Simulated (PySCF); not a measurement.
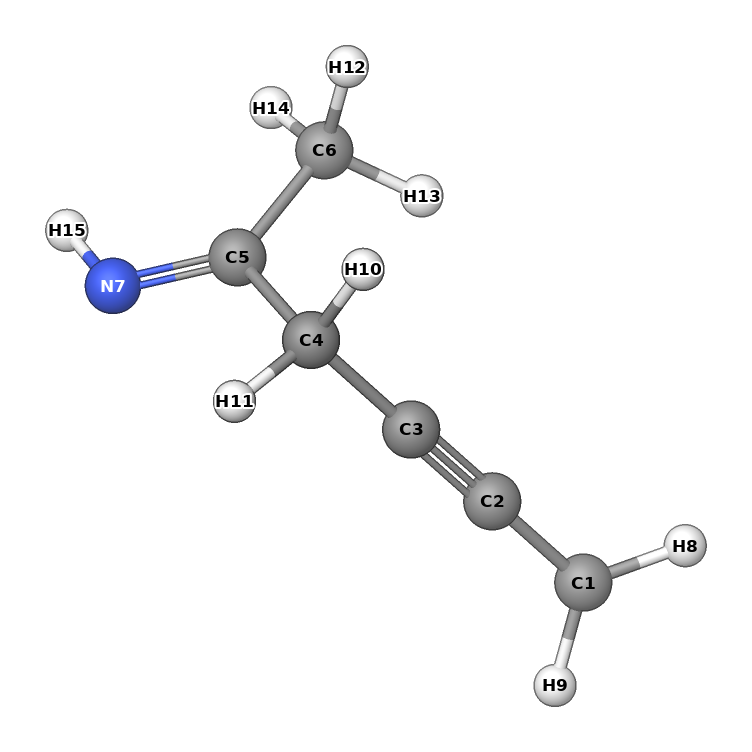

State: neutral, doublet. The computed structure is the end point of a GFN2-xTB optimisation. No frequency run is at hand to confirm it as a minimum. Level of theory: UKS B3LYP, pcH-1 on C H N, non-relativistic (PySCF 2.14.0).

Give the isotropic hyperfine couplings (Fermi-contact term alone) of C1, C2, C3, C4, C5, C6, N7, H8, H9, H10, H11, H12, H13, H14, H15.

```
atom  isotope  a_iso (MHz)
  C1      13C         62.2
  C2      13C        −63.7
  C3      13C         48.5
  C4      13C        −18.0
  C5      13C         44.8
  C6      13C         −1.1
  N7      14N          2.1
  H8       1H        −51.8
  H9       1H        −51.9
 H10       1H         29.8
 H11       1H         19.4
 H12       1H          0.1
 H13       1H          0.2
 H14       1H          0.2
 H15       1H          6.2
```

Run time: the PySCF run behind this (15 atoms in its input) needed 52 s of wall time on one thread of Arm Neoverse V1, with a peak memory of 1 GiB. The host was shared with other jobs, which can slow a run.
